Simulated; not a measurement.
# The atoms of 55SiO₂–18B₂O₃–14Na₂O–14CaO (mol %) glass

A 55SiO₂–18B₂O₃–14Na₂O–14CaO (mol %) glass at 2.60 g/cm³. The cell comes from a melt at 3000 K, run with Guillot and Sator's pair potential (2007) with the boron terms of Wang and co-workers (2018) and cooled to 300 K at 10 K/ps; the structure is a snapshot at 300 K. The frame is the periodic cell; solids at its faces reach over the edge.

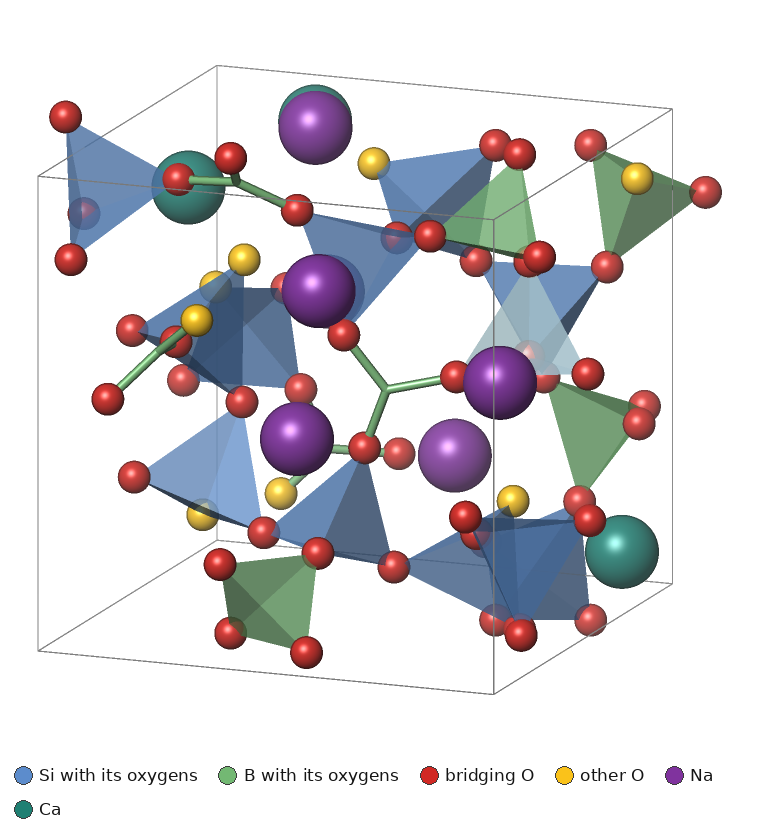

Each solid has a Si or B atom inside and that atom's oxygens at its corners; atoms with fewer than four oxygens are drawn with sticks. 34 of the 42 oxygens (red) bridge: they belong to two or more such atoms. The other 8 (yellow) don't. Neighbouring groups share one corner each, never an edge.

Unless a measurement is named, the values are calculated.

Run time: 24 s on 4 threads of Arm Neoverse V1, shared host (SCF, r2SCAN, Na6Ca3Si12B8O42, 71 atoms, k-mesh 1×1×1, cutoff 500 eV).
